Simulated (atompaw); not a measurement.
**Pseudopotential generation for Eu**

- system: europium (Eu, Z = 63), core [Kr] 4d10, reference valence 4f6 5s2 5p6 5d1 6s2 6p0, valence charge 17.
- method: PAW (atompaw) potential, PBEsol, scalar-relativistic, made with atompaw 4.2.0.5

**The input**
```
Eu 63
GGA-PBESOL scalarrelativistic loggrid 2001 logderivrange -6 5 276
6 6 5 4 0 0
6 1 0
5 2 1
4 3 6
0 0 0
c
c
c
c
v
v
c
c
c
v
v
c
c
v
v
3
2.85 2.06 2.05 2.30
n
n
y
0.2
n
y
-0.25
n
custom polynom vanderbiltortho besselshape
bessel
2.55
1.95
1.85
2.85
2.80
2.80
1.10
1.10
```

The lines that ask for output files, and the closing END, are left off the end of the input.

Command:
```bash
atompaw < Eu.input > Eu.log
```

**The program's output**
```
 Completed calculations for Eu (AE)

 Exchange-correlation type: GGA, Perdew-Burke-Ernzerhof modified (PBEsol)

 Radial integration grid is logarithmic
 r0 =   1.0731559E-04 h =   6.7608823E-03   n =      2001 rmax =   8.0000000E+01

 Scalar relativistic calculation

 AEatom converged in  36 iterations
   nz     =  63.00
   delta  =       1.136235442303E-13

 All Electron Orbital energies:
  n  l      occupancy      energy
  1  0      2.0000000E+00 -3.5541894E+03
  2  0      2.0000000E+00 -5.8408588E+02
  3  0      2.0000000E+00 -1.2896223E+02
  4  0      2.0000000E+00 -2.5999727E+01
  5  0      2.0000000E+00 -3.5461615E+00
  6  0      2.0000000E+00 -3.0009522E-01
  2  1      6.0000000E+00 -5.2049416E+02
  3  1      6.0000000E+00 -1.0917619E+02
  4  1      6.0000000E+00 -1.9480005E+01
  5  1      6.0000000E+00 -1.9582951E+00
  6  1      0.0000000E+00 -9.6779103E-02
  3  2      1.0000000E+01 -8.2713069E+01
  4  2      1.0000000E+01 -1.0397161E+01
  5  2      1.0000000E+00 -1.9553666E-01
  4  3      6.0000000E+00 -6.1735479E-01

 Total energy
   Total                    :   -21680.35602254853075

 ---
 Completed calculations for Eu (SC)

 Exchange-correlation type: GGA, Perdew-Burke-Ernzerhof modified (PBEsol)

 Radial integration grid is logarithmic
 r0 =   1.0731559E-04 h =   6.7608823E-03   n =      2001 rmax =   8.0000000E+01

 Scalar relativistic calculation

 SCatom converged in   4 iterations
   nz     =  63.00
   delta  =       2.205502342134E-14

 Valence Electron Orbital energies:
  n  l      occupancy      energy
   5  0      2.0000000E+00 -3.5461615E+00
   6  0      2.0000000E+00 -3.0009523E-01
   5  1      6.0000000E+00 -1.9582951E+00
   6  1      0.0000000E+00 -9.6779101E-02
   5  2      1.0000000E+00 -1.9553666E-01
   4  3      6.0000000E+00 -6.1735479E-01

 Total energy
   Total                    :   -21680.35602252735407
   Valence                  :     -634.01628997971761

 PAW parameters:
       lmax =            3
         rc =    2.8544392413425421
        irc =         1508
   rc_shape =    2.0633660367273396
    rc_vloc =    2.0633660367273396
    rc_core =    2.3146981578571149
   Vloc: truncated form - Vps(r)=A.sin(qr)/r for r<rc
   Projector type: polynomial pseudization + Vanderbilt ortho.
   Bessel compensation charge shape zeroed at   2.0634E+00

 Number of basis functions     8
 No.   n  nodes  l      Energy         Cp coeff         Occ
  1    5    4    0   -0.3546161E+01 -0.2449606E+01  0.2000000E+01
  2    6    5    0   -0.3000952E+00  0.1488136E+02  0.2000000E+01
  3    5    3    1   -0.1958295E+01  0.3997091E-01  0.6000000E+01
  4    6    4    1   -0.9677910E-01  0.5300569E+02  0.0000000E+00
  5    5    2    2   -0.1955367E+00 -0.3029577E+04  0.1000000E+01
  6  999    3    2    0.2000000E+00 -0.2037554E+03  0.0000000E+00
  7    4    0    3   -0.6173548E+00 -0.2610030E+02  0.6000000E+01
  8  999    1    3   -0.2500000E+00 -0.3712141E+02  0.0000000E+00

 Eigenvalues of overlap operator (in the basis of projectors):
    1        3.68457626E-01
    2        4.54273263E-01
    3        5.88929117E-01
    4        1.59402650E+00
    5        1.68732208E+01
    6        4.88510343E+02
    7        5.83417388E+02
    8        8.17592367E+02

 Orbital leakage outside PAW augmentation regions
   orb  is_core?  %out_of_sphere
   1 0    T           0.00
   2 0    T          -0.00
   3 0    T          -0.00
   4 0    T           0.00
   5 0    F           0.56
   6 0    F          80.73
   2 1    T           0.00
   3 1    T           0.00
   4 1    T           0.00
   5 1    F           2.88
   6 1    F          94.64
   3 2    T           0.00
   4 2    T           0.00
   5 2    F          40.80
   4 3    F           0.68

 Summary of PAW energies
   Total valence energy     :   -634.01628875946074
   Smooth energy            :    134.14103330045819
   One center               :   -768.15732205991890
   Smooth kinetic           :     85.58703010754213
   Vloc energy              :     37.51876194647522
   Smooth exch-corr         :    -16.66872462589786
   One-center xc            :   -459.06883002583265
```

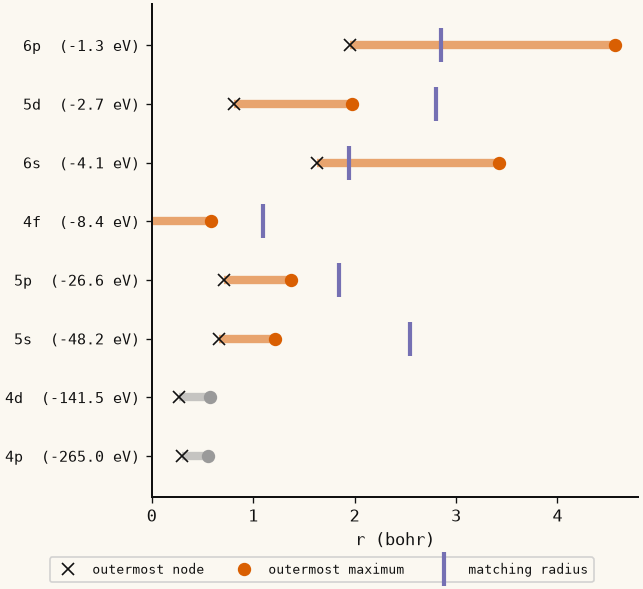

*Outer shells of the all-electron reference atom: each bar runs from the outermost node (or the nucleus) to the outermost maximum of u(r); the tick is the radius chosen for the pseudo-wave. Shells without a tick have no pseudo-wave of their own. Levels, nodes and maxima are from ld1.x, scalar-relativistic.*

- Radii against the shells: 5s: 2.55 bohr, outside the maximum; 5p: 1.85 bohr, outside the maximum; 4f: 1.10 bohr, outside the maximum; 6s: 1.95 bohr, between node and maximum; 5d: 2.80 bohr, outside the maximum; 6p: 2.85 bohr, between node and maximum.

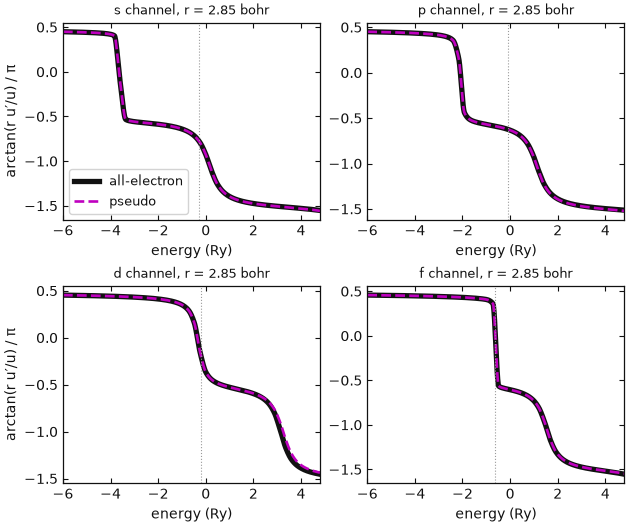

*Unwrapped phase arctan(r u′/u) in units of π against energy, all-electron (solid) and pseudo (dashed); the pseudo phase is matched to the all-electron one at the reference energy. Here u = r R(r). A near-vertical step is a level narrower than the spacing of the points behind the curves. The dotted line marks the reference energy of the channel.*

- First channel to depart above its reference energy: the d channel: its phase error passes 0.05 rad 2.8 Ry above its reference energy, while s stays within 0.05 rad to the top of the range.
- Range over which the phases agree within 0.05 rad: s: over the whole range drawn; p: over the whole range drawn; d: up to about 2.6 Ry; f: over the whole range drawn.
- Ghost states: the plot shows none: the two phases stay within 0.29 rad of each other in all channels drawn. The separate test gives: no ghost state below the valence levels in the s, p, d, f channels.

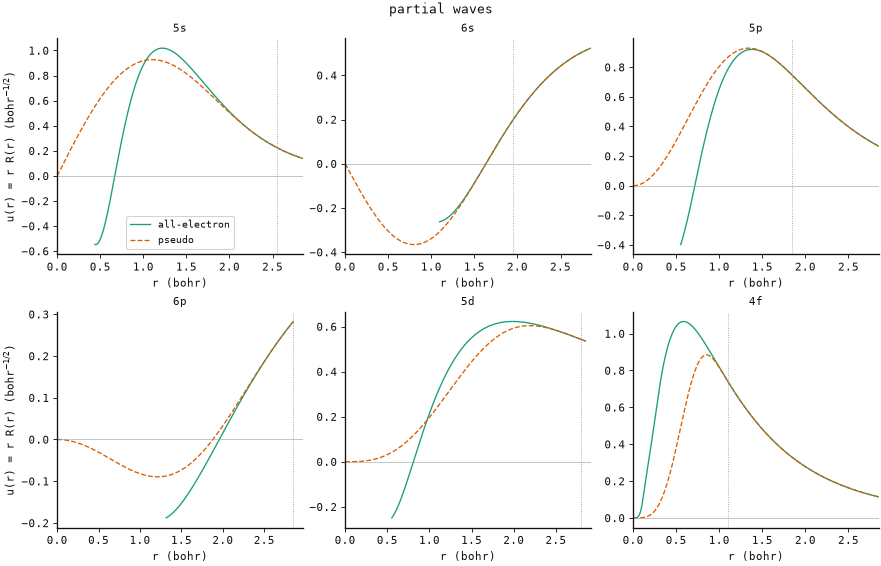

*Partial waves u(r) = r R(r), all-electron (solid) and pseudo (dashed). Dotted lines mark the matching radii. The innermost oscillations of some all-electron curves aren't drawn.*

Pseudo-waves: 5s has no node; 6s has a node at about 1.6 bohr; 5p has no node; 6p has a node at about 1.9 bohr; 5d has no node; 4f has no node. A node in 6s and 6p is allowed, since a lower shell of the same l is also in the valence.

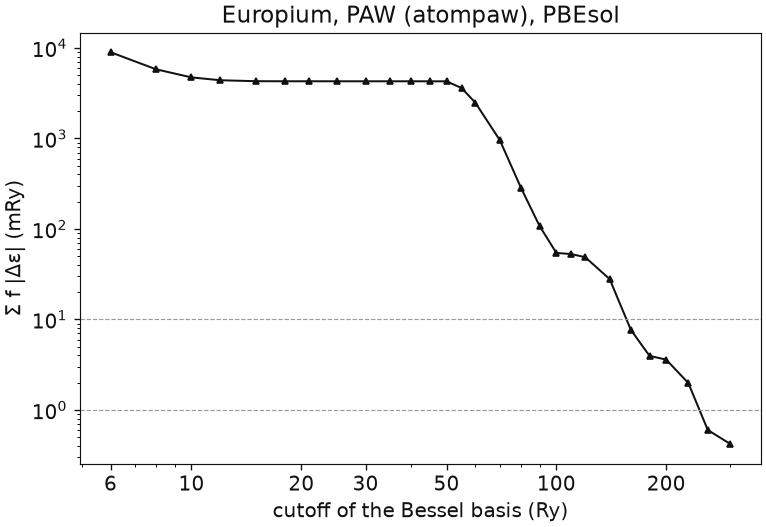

*The pseudo-atom Hamiltonian at the reference potential is diagonalised in spherical Bessel functions (20 bohr box) up to the cutoff. Curve: occupation-weighted sum of the valence levels' distances from their values at 400 Ry.*

- Error at 18 Ry: about 4300 mRy.
- Cutoffs for 10 and 1 mRy in the occupation-weighted sum of levels: 160 Ry and 260 Ry, on the ladder of cutoffs that was run.

**Results in brief**

- outcome: generated
- cutoffs needed: 160 Ry and 260 Ry (the cutoffs, on a coarse ladder, from which the occupation-weighted sum of valence levels, in a spherical-Bessel basis at the reference potential, stays within 10 and 1 mRy of its value at 400 Ry); ghost states and empty shells don't enter this sum
- ghost test: no ghost state below the valence levels in the s, p, d, f channels (spherical-Bessel basis up to 400 Ry, 20 bohr box)
- lowest eigenvalue of the overlap operator S in a Bessel basis (separate test): 0.28 (s channel)
- overlap eigenvalues printed by atompaw (projector basis): 0.368, 0.454, 0.589, 1.59, 16.9, 489, 583, 818
- share of each valence orbital outside the PAW sphere: 5s 1 %, 6s 81 %, 5p 3 %, 6p 95 %, 5d 41 %, 4f 1 %
- range over which the phases arctan(r u′/u) at the test radius agree within 0.05 rad (a looser test near the poles than one of phase shifts): s: over the whole range computed; p: over the whole range computed; d: up to about 2.6 Ry; f: over the whole range computed
- valence energy, all-electron and PAW: −634.0163 and −634.0163 Ry
- hardware: 1 CPU thread, shared host
- wall time: 23 s
